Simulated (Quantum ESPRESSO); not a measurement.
# puckered GeS, 1 layer: a series in biaxial strain, part 4 of 7

Aim: how the results for puckered GeS, 1 layer change with biaxial strain.

Quantum ESPRESSO 7.5; plane-wave DFT, PBE, GBRV ultrasoft pseudopotentials.

So far. Step 2 (Relaxing cell and ions of the reference):  The last row is no step: it is a fresh SCF in the final cell with a new plane-wave basis, -0 meV from the row before. Step 3 (Relaxation with pw.x, -4 %): The relaxation lowers the energy by 14 meV an atom.

### 6. Band structure, -4 %

Bands along a path place the edges.

m0.bands.in reads:

```
&control
  prefix = 'm0.bands'
  outdir = './out'
  pseudo_dir = './pseudo'
  calculation = 'bands'
/
&system
  ibrav = 0
  nat = 4
  ntyp = 2
  ecutwfc = 40
  ecutrho = 200
  occupations = 'smearing'
  smearing = 'fd'
  degauss = 0.002
  nbnd = 26
/
&electrons
  conv_thr = 1e-07
  mixing_beta = 0.4
  electron_maxstep = 120
  mixing_mode = 'plain'
/
ATOMIC_SPECIES
  Ge  72.6300  ge_pbe_v1.4.uspp.F.UPF
  S   32.0600  s_pbe_v1.4.uspp.F.UPF
CELL_PARAMETERS angstrom
  4.33403351520000 0.00000000000000 0.00000000000000
  0.00000000000000 3.49477729152000 0.00000000000000
  0.00000000000000 0.00000000000000 17.44000000000000
ATOMIC_POSITIONS crystal
  Ge  0.057898810100 0.000000000000 0.425558540100
  S   0.442101189900 0.500000000000 0.437838551000
  S   0.942101189900 0.000000000000 0.562161449000
  Ge  0.557898810100 0.500000000000 0.574441459900
K_POINTS crystal_b
5
  0.0000000000 0.0000000000 0.0000000000 12
  0.5000000000 0.0000000000 0.0000000000 12
  0.5000000000 0.5000000000 0.0000000000 12
  0.0000000000 0.5000000000 0.0000000000 12
  0.0000000000 0.0000000000 0.0000000000 1
```

Launch:

```bash
cp -r out/m0.scf.save out/m0.bands.save
cp out/m0.scf.xml out/m0.bands.xml
OMP_NUM_THREADS=1 mpirun -n 4 pw.x -nk 4 -in m0.bands.in > m0.bands.out
```

The log of the run:

```text
[banner, memory and clock lines left out]
Program PWSCF v.7.5 starts

          URL

     Atomic positions and unit cell read from directory:
     ./out/m0.bands.save/

     Message from routine setup:
     using ibrav=0 with symmetry is DISCOURAGED, use correct ibrav instead

     G-vector sticks info

     bravais-lattice index     =            0
     lattice parameter (alat)  =       8.1901  a.u.
     unit-cell volume          =    1782.6039 (a.u.)^3
     number of atoms/cell      =            4
     number of atomic types    =            2
     number of electrons       =        40.00
     number of Kohn-Sham states=           26
     kinetic-energy cutoff     =      40.0000  Ry
     charge density cutoff     =     200.0000  Ry
     Exchange-correlation=  SLA  PW   PBX  PBC
                           (   1   4   3   4   0   0   0)

     celldm(1)=   8.190136  celldm(2)=   0.000000  celldm(3)=   0.000000
     celldm(4)=   0.000000  celldm(5)=   0.000000  celldm(6)=   0.000000

     crystal axes: (cart. coord. in units of alat)
               a(1) = (   1.000000   0.000000   0.000000 )
               a(2) = (   0.000000   0.806357   0.000000 )
               a(3) = (   0.000000   0.000000   4.023965 )

     reciprocal axes: (cart. coord. in units 2 pi/alat)
               b(1) = (  1.000000  0.000000  0.000000 )
               b(2) = (  0.000000  1.240146  0.000000 )
               b(3) = (  0.000000  0.000000  0.248511 )

     PseudoPot. # 1 for Ge read from file:
     ./pseudo/ge_pbe_v1.4.uspp.F.UPF
     Pseudo is Ultrasoft + core correction, Zval = 14.0
     Generated by new atomic code, or converted to UPF format
     Using radial grid of  873 points,  6 beta functions with:
                l(1) =   0
                l(2) =   0
                l(3) =   1
                l(4) =   1
                l(5) =   2
                l(6) =   2
     Q(r) pseudized with  8 coefficients,  rinner =    1.400   1.400   1.400
                                                       1.400   1.400

     PseudoPot. # 2 for S  read from file:
     ./pseudo/s_pbe_v1.4.uspp.F.UPF
     Pseudo is Ultrasoft + core correction, Zval =  6.0
     Generated by new atomic code, or converted to UPF format
     Using radial grid of  907 points,  6 beta functions with:
                l(1) =   0
                l(2) =   0
                l(3) =   1
                l(4) =   1
                l(5) =   2
                l(6) =   2
     Q(r) pseudized with  8 coefficients,  rinner =    1.300   1.300   1.300
                                                       1.300   1.300

     atomic species   valence    mass     pseudopotential
     Ge               14.00    72.63000     Ge( 1.00)
     S                 6.00    32.06000     S ( 1.00)

      4 Sym. Ops. (no inversion) found ( 2 have fractional translation)

   Cartesian axes

     site n.     atom                  positions (alat units)
         1        Ge     tau(   1) = (   0.0578988   0.0000000   1.7124328  )
         2        S      tau(   2) = (   0.4421012   0.4031784   1.7618471  )
         3        S      tau(   3) = (   0.9421012   0.0000000   2.2621181  )
         4        Ge     tau(   4) = (   0.5578988   0.4031784   2.3115324  )

     number of k points=    49  Fermi-Dirac smearing, width (Ry)=  0.0020
                       cart. coord. in units 2pi/alat
        k(    1) = (   0.0000000   0.0000000   0.0000000), wk =   0.0408163
        k(    2) = (   0.0416667   0.0000000   0.0000000), wk =   0.0408163
        k(    3) = (   0.0833333   0.0000000   0.0000000), wk =   0.0408163
        k(    4) = (   0.1250000   0.0000000   0.0000000), wk =   0.0408163
        k(    5) = (   0.1666667   0.0000000   0.0000000), wk =   0.0408163
        k(    6) = (   0.2083333   0.0000000   0.0000000), wk =   0.0408163
        k(    7) = (   0.2500000   0.0000000   0.0000000), wk =   0.0408163
        k(    8) = (   0.2916667   0.0000000   0.0000000), wk =   0.0408163
        k(    9) = (   0.3333333   0.0000000   0.0000000), wk =   0.0408163
        k(   10) = (   0.3750000   0.0000000   0.0000000), wk =   0.0408163
        k(   11) = (   0.4166667   0.0000000   0.0000000), wk =   0.0408163
        k(   12) = (   0.4583333   0.0000000   0.0000000), wk =   0.0408163
        k(   13) = (   0.5000000   0.0000000   0.0000000), wk =   0.0408163
        k(   14) = (   0.5000000   0.0516727   0.0000000), wk =   0.0408163
        k(   15) = (   0.5000000   0.1033455   0.0000000), wk =   0.0408163
        k(   16) = (   0.5000000   0.1550182   0.0000000), wk =   0.0408163
        k(   17) = (   0.5000000   0.2066910   0.0000000), wk =   0.0408163
        k(   18) = (   0.5000000   0.2583637   0.0000000), wk =   0.0408163
        k(   19) = (   0.5000000   0.3100365   0.0000000), wk =   0.0408163
        k(   20) = (   0.5000000   0.3617092   0.0000000), wk =   0.0408163
        k(   21) = (   0.5000000   0.4133819   0.0000000), wk =   0.0408163
        k(   22) = (   0.5000000   0.4650547   0.0000000), wk =   0.0408163
        k(   23) = (   0.5000000   0.5167274   0.0000000), wk =   0.0408163
        k(   24) = (   0.5000000   0.5684002   0.0000000), wk =   0.0408163
        k(   25) = (   0.5000000   0.6200729   0.0000000), wk =   0.0408163
        k(   26) = (   0.4583333   0.6200729   0.0000000), wk =   0.0408163
        k(   27) = (   0.4166667   0.6200729   0.0000000), wk =   0.0408163
        k(   28) = (   0.3750000   0.6200729   0.0000000), wk =   0.0408163
        k(   29) = (   0.3333333   0.6200729   0.0000000), wk =   0.0408163
        k(   30) = (   0.2916667   0.6200729   0.0000000), wk =   0.0408163
        k(   31) = (   0.2500000   0.6200729   0.0000000), wk =   0.0408163
        k(   32) = (   0.2083333   0.6200729   0.0000000), wk =   0.0408163
        k(   33) = (   0.1666667   0.6200729   0.0000000), wk =   0.0408163
        k(   34) = (   0.1250000   0.6200729   0.0000000), wk =   0.0408163
        k(   35) = (   0.0833333   0.6200729   0.0000000), wk =   0.0408163
        k(   36) = (   0.0416667   0.6200729   0.0000000), wk =   0.0408163
        k(   37) = (   0.0000000   0.6200729   0.0000000), wk =   0.0408163
        k(   38) = (   0.0000000   0.5684002   0.0000000), wk =   0.0408163
        k(   39) = (   0.0000000   0.5167274   0.0000000), wk =   0.0408163
        k(   40) = (   0.0000000   0.4650547   0.0000000), wk =   0.0408163
        k(   41) = (   0.0000000   0.4133819   0.0000000), wk =   0.0408163
        k(   42) = (   0.0000000   0.3617092   0.0000000), wk =   0.0408163
        k(   43) = (   0.0000000   0.3100365   0.0000000), wk =   0.0408163
        k(   44) = (   0.0000000   0.2583637   0.0000000), wk =   0.0408163
[...]
4.9995   4.9995

          k = 0.5000 0.5684 0.0000 (  7630 PWs)   bands (ev):

   -25.2523 -25.2523 -25.2323 -25.2323 -25.2045 -25.2045 -25.1999 -25.1999
   -25.1744 -25.1744 -13.4583 -13.4583  -8.7582  -8.7582  -5.7475  -5.7475
    -4.8675  -4.8675  -2.4759  -2.4759   2.4118   2.4118   3.7746   3.7746
     4.9128   4.9128

          k = 0.5000 0.6201 0.0000 (  7640 PWs)   bands (ev):

   -25.2525 -25.2525 -25.2321 -25.2321 -25.2046 -25.2046 -25.1999 -25.1999
   -25.1743 -25.1743 -13.4360 -13.4360  -8.7748  -8.7748  -5.6787  -5.6787
    -4.9920  -4.9920  -2.4686  -2.4686   2.4057   2.4057   3.8187   3.8187
     4.8734   4.8734

          k = 0.4583 0.6201 0.0000 (  7640 PWs)   bands (ev):

   -25.2524 -25.2524 -25.2321 -25.2321 -25.2046 -25.2046 -25.1999 -25.1999
   -25.1743 -25.1743 -13.4404 -13.4404  -8.7802  -8.7802  -5.6741  -5.6741
    -4.9537  -4.9537  -2.4683  -2.4683   2.4004   2.4004   3.7472   3.7472
     4.8747   4.8747

          k = 0.4167 0.6201 0.0000 (  7620 PWs)   bands (ev):

   -25.2523 -25.2523 -25.2320 -25.2320 -25.2046 -25.2046 -25.2000 -25.2000
   -25.1743 -25.1743 -13.4533 -13.4533  -8.7960  -8.7960  -5.6537  -5.6537
    -4.8474  -4.8474  -2.4664  -2.4664   2.3784   2.3784   3.5563   3.5563
     4.8638   4.8638

          k = 0.3750 0.6201 0.0000 (  7632 PWs)   bands (ev):

   -25.2521 -25.2521 -25.2320 -25.2320 -25.2046 -25.2046 -25.2002 -25.2002
   -25.1743 -25.1743 -13.4737 -13.4737  -8.8217  -8.8217  -5.6053  -5.6053
    -4.6909  -4.6909  -2.4601  -2.4601   2.3177   2.3177   3.3029   3.3029
     4.8069   4.8069

          k = 0.3333 0.6201 0.0000 (  7612 PWs)   bands (ev):

   -25.2519 -25.2519 -25.2319 -25.2319 -25.2046 -25.2046 -25.2005 -25.2005
   -25.1743 -25.1743 -13.4997 -13.4997  -8.8557  -8.8557  -5.5205  -5.5205
    -4.5030  -4.5030  -2.4449  -2.4449   2.1756   2.1756   3.0628   3.0628
     4.6464   4.6464

          k = 0.2917 0.6201 0.0000 (  7612 PWs)   bands (ev):

   -25.2516 -25.2516 -25.2319 -25.2319 -25.2045 -25.2045 -25.2008 -25.2008
   -25.1743 -25.1743 -13.5295 -13.5295  -8.8958  -8.8958  -5.3974  -5.3974
    -4.3007  -4.3007  -2.4153  -2.4153   1.9183   1.9183   2.8989   2.8989
     4.3289   4.3289

          k = 0.2500 0.6201 0.0000 (  7586 PWs)   bands (ev):

   -25.2513 -25.2513 -25.2318 -25.2318 -25.2045 -25.2045 -25.2011 -25.2011
   -25.1743 -25.1743 -13.5608 -13.5608  -8.9390  -8.9390  -5.2395  -5.2395
    -4.0999  -4.0999  -2.3662  -2.3662   1.5792   1.5792   2.8052   2.8052
     3.8935   3.8935

          k = 0.2083 0.6201 0.0000 (  7580 PWs)   bands (ev):

   -25.2510 -25.2510 -25.2318 -25.2318 -25.2045 -25.2045 -25.2014 -25.2014
   -25.1743 -25.1743 -13.5915 -13.5915  -8.9822  -8.9822  -5.0557  -5.0557
    -3.9145  -3.9145  -2.2967  -2.2967   1.2243   1.2243   2.7437   2.7437
     3.4110   3.4110

          k = 0.1667 0.6201 0.0000 (  7592 PWs)   bands (ev):

   -25.2507 -25.2507 -25.2317 -25.2317 -25.2044 -25.2044 -25.2017 -25.2017
   -25.1743 -25.1743 -13.6195 -13.6195  -9.0221  -9.0221  -4.8593  -4.8593
    -3.7533  -3.7533  -2.2162  -2.2162   0.9092   0.9092   2.6739   2.6739
     2.9443   2.9443

          k = 0.1250 0.6201 0.0000 (  7592 PWs)   bands (ev):

   -25.2504 -25.2504 -25.2317 -25.2317 -25.2043 -25.2043 -25.2020 -25.2020
   -25.1743 -25.1743 -13.6432 -13.6432  -9.0560  -9.0560  -4.6694  -4.6694
    -3.6176  -3.6176  -2.1467  -2.1467   0.6808   0.6808   2.3858   2.3858
     2.7249   2.7249

          k = 0.0833 0.6201 0.0000 (  7592 PWs)   bands (ev):

   -25.2503 -25.2503 -25.2316 -25.2316 -25.2043 -25.2043 -25.2023 -25.2023
   -25.1743 -25.1743 -13.6611 -13.6611  -9.0818  -9.0818  -4.5095  -4.5095
    -3.5054  -3.5054  -2.1128  -2.1128   0.5725   0.5725   1.9764   1.9764
     2.6839   2.6839

          k = 0.0417 0.6201 0.0000 (  7606 PWs)   bands (ev):

   -25.2501 -25.2501 -25.2316 -25.2316 -25.2042 -25.2042 -25.2024 -25.2024
   -25.1743 -25.1743 -13.6722 -13.6722  -9.0978  -9.0978  -4.4031  -4.4031
    -3.4232  -3.4232  -2.1151  -2.1151   0.5752   0.5752   1.6505   1.6505
     2.6658   2.6658

          k = 0.0000 0.6201 0.0000 (  7614 PWs)   bands (ev):

   -25.2501 -25.2501 -25.2316 -25.2316 -25.2042 -25.2042 -25.2025 -25.2025
   -25.1743 -25.1743 -13.6760 -13.6760  -9.1033  -9.1033  -4.3659  -4.3659
    -3.3913  -3.3913  -2.1229  -2.1229   0.6027   0.6027   1.5152   1.5152
     2.6601   2.6601

          k = 0.0000 0.5684 0.0000 (  7600 PWs)   bands (ev):

   -25.2500 -25.2499 -25.2324 -25.2313 -25.2047 -25.2038 -25.2026 -25.2021
   -25.1749 -25.1740 -13.8744 -13.5099  -9.2798  -8.8547  -4.4289  -4.3775
    -3.4487  -3.3541  -2.1268  -2.0755   0.4223   0.8511   1.3964   1.7617
     2.3258   3.0029

          k = 0.0000 0.5167 0.0000 (  7600 PWs)   bands (ev):

   -25.2496 -25.2493 -25.2336 -25.2316 -25.2052 -25.2032 -25.2025 -25.2017
   -25.1757 -25.1740 -14.0907 -13.3894  -9.3739  -8.5479  -4.5337  -4.4679
    -3.5534  -3.3189  -2.0617  -2.0300   0.3298   1.1556   1.4246   1.9690
     2.1501   3.3359

          k = 0.0000 0.4651 0.0000 (  7582 PWs)   bands (ev):

   -25.2490 -25.2484 -25.2351 -25.2324 -25.2058 -25.2027 -25.2021 -25.2010
   -25.1767 -25.1741 -14.3119 -13.3225  -9.3838  -8.1982  -4.6443  -4.6123
    -3.7036  -3.2925  -2.0234  -1.9390   0.3534   1.4813   1.5940   1.7231
     2.5524   3.6313

          k = 0.0000 0.4134 0.0000 (  7611 PWs)   bands (ev):

   -25.2484 -25.2473 -25.2367 -25.2337 -25.2065 -25.2022 -25.2015 -25.2001
   -25.1778 -25.1745 -14.5278 -13.3079  -9.3194  -7.8212  -4.7815  -4.7339
    -3.8760  -3.2819  -2.0700  -1.7885   0.5096   1.3884   1.8797   1.9400
     3.0275   3.8365

          k = 0.0000 0.3617 0.0000 (  7607 PWs)   bands (ev):

   -25.2479 -25.2460 -25.2382 -25.2354 -25.2072 -25.2019 -25.2008 -25.1989
   -25.1790 -25.1749 -14.7308 -13.3354  -9.2020  -7.4339  -4.9545  -4.7865
    -4.0450  -3.2807  -2.1597  -1.6366   0.7890   1.1526   2.2475   2.3488
     3.5362   3.8751

          k = 0.0000 0.3100 0.0000 (  7605 PWs)   bands (ev):

   -25.2482 -25.2446 -25.2391 -25.2374 -25.2078 -25.2016 -25.1999 -25.1976
   -25.1802 -25.1753 -14.9151 -13.3906  -9.0583  -7.0550  -5.1182  -4.7993
    -4.1852  -3.2744  -2.2696  -1.5006   0.9430   1.1635   2.6564   2.7516
     3.7681   4.0486

          k = 0.0000 0.2584 0.0000 (  7599 PWs)   bands (ev):

   -25.2492 -25.2433 -25.2395 -25.2391 -25.2085 -25.2015 -25.1991 -25.1963
   -25.1813 -25.1758 -15.0765 -13.4591  -8.9137  -6.7058  -5.2639  -4.7933
    -4.2606  -3.2488  -2.3766  -1.3895   0.7660   1.5995   3.0435   3.0719
     3.6359   4.3797

          k = 0.0000 0.2067 0.0000 (  7623 PWs)   bands (ev):

   -25.2508 -25.2427 -25.2409 -25.2386 -25.2091 -25.2014 -25.1983 -25.1950
   -25.1822 -25.1762 -15.2120 -13.5288  -8.7872  -6.4076  -5.3856  -4.8105
    -4.2294  -3.1991  -2.4606  -1.3061   0.6231   2.0612   3.1608   3.2554
     3.6168   4.2152

          k = 0.0000 0.1550 0.0000 (  7639 PWs)   bands (ev):

   -25.2524 -25.2439 -25.2404 -25.2378 -25.2096 -25.2013 -25.1976 -25.1939
   -25.1830 -25.1765 -15.3194 -13.5908  -8.6889  -6.1778  -5.4785  -4.8586
    -4.1009  -3.1370  -2.5033  -1.2485   0.5139   2.5018   2.9378   3.2182
     3.7241   4.0773

          k = 0.0000 0.1033 0.0000 (  7637 PWs)   bands (ev):

   -25.2537 -25.2452 -25.2397 -25.2372 -25.2100 -25.2012 -25.1970 -25.1931
   -25.1836 -25.1768 -15.3971 -13.6391  -8.6213  -6.0247  -5.5390  -4.9102
    -3.9369  -3.0875  -2.4961  -1.2129   0.4375   2.5917   2.8445   3.1426
     3.7720   3.9780

          k = 0.0000 0.0517 0.0000 (  7659 PWs)   bands (ev):

   -25.2546 -25.2461 -25.2391 -25.2367 -25.2102 -25.2012 -25.1966 -25.1925
   -25.1839 -25.1770 -15.4441 -13.6694  -8.5826  -5.9440  -5.5684  -4.9462
    -3.8032  -3.0638  -2.4607  -1.1941   0.3923   2.3181   2.9898   3.1053
     3.8403   3.9182

          k = 0.0000 0.0000 0.0000 (  7667 PWs)   bands (ev):

   -25.2549 -25.2464 -25.2390 -25.2366 -25.2103 -25.2012 -25.1965 -25.1924
   -25.1841 -25.1770 -15.4598 -13.6798  -8.5700  -5.9203  -5.5759  -4.9589
    -3.7517  -3.0580  -2.4414  -1.1884   0.3774   2.2164   2.9979   3.1059
     3.8983   3.9039

     XML data file, pseudopotentials, collected wavefunctions

                                        0.00s GPU  (     608 calls)
```

Run time: 41 s. Hardware: 4 MPI ranks of Arm Neoverse V1, shared host; peak memory 0.39 GiB; 2.7 min of CPU time.

Numbers from this step:

* conduction bottom, on the run's zero: 0.3298 eV
* gap by band count: 1.190 eV

Band numbers count within the set of bands kept for display. The electronic bands at the labelled points (eV, zero at the highest filled level of the SCF mesh; v1 is the highest filled band, c1 the lowest empty one):

| point | v4 | v3 | v2 | v1 | c1 | c2 | c3 | c4 |
| --- | --- | --- | --- | --- | --- | --- | --- | --- |
| Γ | -2.89 | -2.20 | -1.58 | -0.33 | 1.24 | 3.08 | 3.86 | 3.97 |
| X | -1.97 | -1.97 | -0.35 | -0.35 | 2.48 | 2.48 | 3.30 | 3.30 |
| S | -4.13 | -4.13 | -1.61 | -1.61 | 3.27 | 3.27 | 4.68 | 4.68 |
| Y | -2.53 | -2.53 | -1.26 | -1.26 | 1.46 | 1.46 | 2.38 | 2.38 |
| Γ | -2.89 | -2.20 | -1.58 | -0.33 | 1.24 | 3.08 | 3.86 | 3.97 |

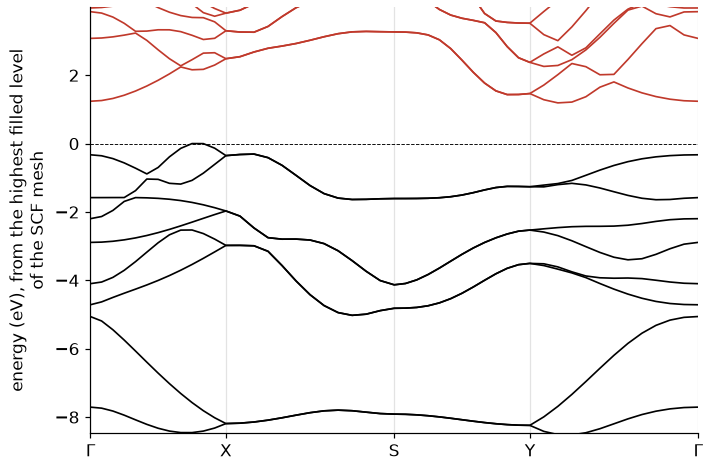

Electronic bands along the path; lines of filled and empty bands in two colours.

Along this path the valence top lies near X and the conduction bottom near Y.

(Part 4 of 7 ends here.)

[Logs are printed without paths, hosts, clocks, repeated set-up lines and the standing remarks that a program may print on its own settings, such as how far it seeks lower states.]

[Hosts, paths, dates, database ids (printed as entryN), source tags and the programs' standing remarks are cut or masked in the printed files.]

[Maps of the electrostatic potential energy from the unnamed code leave out the sawtooth potential of an applied field or a dipole correction, so their vacuum need not be flat; planar profiles and work functions include it.]
